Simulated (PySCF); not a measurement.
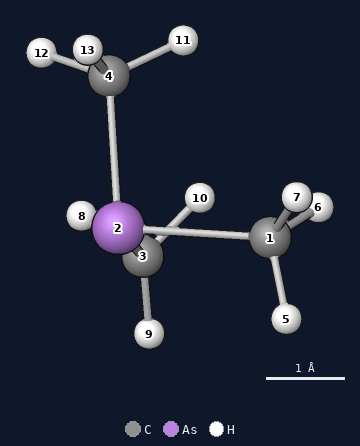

Figure 1. The structure (ball-and-stick view, seen at a tilt; atoms are numbered from 1 in the order of the input). Bond lengths as drawn: As–C 1.99 to 2.02 Å and C–H 1.05 to 1.14 Å.

# Run report: C3H9As, NMR shielding calculation

The run: NMR shielding calculation of C3H9As (trimethyl arsine), SMILES C[As](C)C. Method and program: GIAO KT2/pcSseg-1 NMR shielding, non-relativistic, gas phase (PySCF 2.14.0).

The geometry comes from this level: GFN2-xTB, MD frame at 9600 fs, 800 K. Figures and captions count atoms from 1; the log counts them from 0 in places.

## The input
```
{"job": {"kind": "nmr", "xc": "KT2", "basis": "pcSseg-1", "pop": false}, "charge": 0, "multiplicity": 1}
C      9.474694    -4.617510    -7.781153
As     9.821049    -5.810908    -6.192738
C      7.907318    -6.372737    -6.005592
C      9.602662    -4.479389    -4.734394
H      9.662321    -5.209903    -8.706866
H      8.433515    -4.163083    -7.668482
H     10.182952    -3.796176    -7.979131
H      7.813618    -6.559323    -4.972132
H      7.476125    -7.179090    -6.571103
H      7.573255    -5.376276    -6.005648
H      9.012259    -3.618109    -5.021429
H      9.440377    -4.909671    -3.756439
H     10.647403    -4.138496    -4.661165
```

The first line tells a small driver script what to run in PySCF; the rest is the geometry in Å.

Launched with:
```bash
OMP_NUM_THREADS=1 python <driver script> task.json out
```

## Log
```
coarse grid: 45120 points
cycle   1  E = -2366.2607656517  dE = -8.006e-01  |g| = 7.213e-01  |ddm| = 3.129e+00
cycle   2  E = -2366.1000905670  dE =  1.607e-01  |g| = 9.845e-01  |ddm| = 1.330e+00
cycle   3  E = -2366.3527380886  dE = -2.526e-01  |g| = 1.526e-01  |ddm| = 1.027e+00
cycle   4  E = -2366.3592050423  dE = -6.467e-03  |g| = 5.372e-02  |ddm| = 2.905e-01
cycle   5  E = -2366.3600746454  dE = -8.696e-04  |g| = 1.213e-02  |ddm| = 8.660e-02
cycle   6  E = -2366.3600984303  dE = -2.378e-05  |g| = 3.646e-03  |ddm| = 1.356e-02
cycle   7  E = -2366.3601018175  dE = -3.387e-06  |g| = 1.486e-03  |ddm| = 5.269e-03
final grid: 95048 points
cycle   8  E = -2366.3601641571  dE =  1.333e-06  |g| = 2.643e-03  |ddm| = 4.753e-03
cycle   9  E = -2366.3601586499  dE =  5.507e-06  |g| = 5.035e-03  |ddm| = 8.226e-03
cycle  10  E = -2366.3601661244  dE = -7.475e-06  |g| = 3.000e-04  |ddm| = 5.488e-03
cycle  11  E = -2366.3601661357  dE = -1.131e-08  |g| = 2.112e-05  |ddm| = 2.679e-04
cycle  12  E = -2366.3601661359  dE = -1.223e-10  |g| = 5.612e-06  |ddm| = 3.191e-05
```

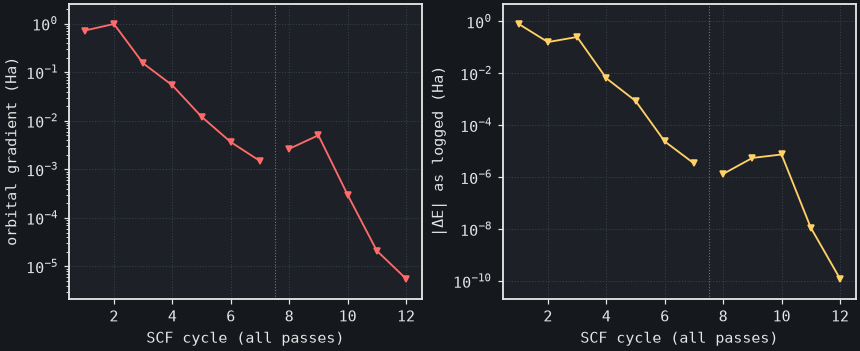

Figure 2. Convergence of the self-consistent field: orbital gradient and size of the energy change against the SCF cycle. The dotted line marks the change from a coarse to the final integration grid. The first 7 cycles use a coarse grid, the final grid takes over at cycle 8, and the field converges after 12 cycles in all.

```
converged SCF energy = -2366.3601661359

GIAO shielding tensors (ppm)
atom      isotropic    diamagn.    paramagn.     s11        s22        s33       span
  0 C      158.066     233.134     -75.068    135.370    148.252    190.576     55.206
  1 As    1369.875    2862.777   -1492.902   1318.252   1373.100   1418.274    100.022
  2 C      167.367     266.995     -99.628    146.696    162.628    192.777     46.081
  3 C      171.685     221.038     -49.354    154.653    167.012    193.389     38.736
  4 H       29.345      16.344      13.001     24.780     26.362     36.894     12.114
  5 H       29.658      28.344       1.314     25.650     27.633     35.690     10.039
  6 H       29.849      20.959       8.889     25.853     26.707     36.985     11.132
  7 H       31.945      37.978      -6.032     26.505     30.233     39.097     12.592
  8 H       30.274      31.886      -1.612     25.596     26.751     38.474     12.878
  9 H       31.015      43.894     -12.878     25.998     30.612     36.436     10.438
 10 H       30.934      32.688      -1.754     26.127     28.973     37.703     11.576
 11 H       30.961      27.791       3.171     26.252     27.676     38.955     12.703
 12 H       30.229      17.900      12.330     24.541     27.730     38.417     13.875
```

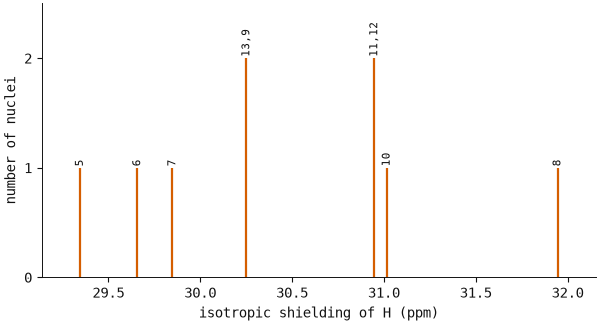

Figure 3. Isotropic shieldings of the hydrogen nuclei in this fixed geometry, labelled by atom number; shielding grows to the right, so chemical shift grows to the left. The least shielded is H5 (29.3 ppm), the most shielded H8 (31.9 ppm).

## Results in brief

```json
{"quantity": "outcome", "value": "converged"}
{"quantity": "total energy", "value": "−2366.360166 hartree"}
{"quantity": "HOMO", "value": "−5.52 eV"}
{"quantity": "LUMO", "value": "0.02 eV"}
{"quantity": "dipole moment", "value": "0.83 D"}
{"quantity": "isotropic shielding, C", "value": "158.1 to 171.7 ppm"}
{"quantity": "isotropic shielding, As", "value": "1369.9 ppm"}
{"quantity": "isotropic shielding, H", "value": "29.3 to 31.9 ppm"}
{"quantity": "hardware", "value": "1 CPU thread, shared host"}
{"quantity": "wall time", "value": "13 s"}
{"quantity": "peak memory", "value": "0.62 GiB"}
```

## Remarks

Spin–orbit coupling is left out, which matters for the heavy atoms.

Hardware used: one thread of Arm Neoverse V2. The machine was shared with other jobs.
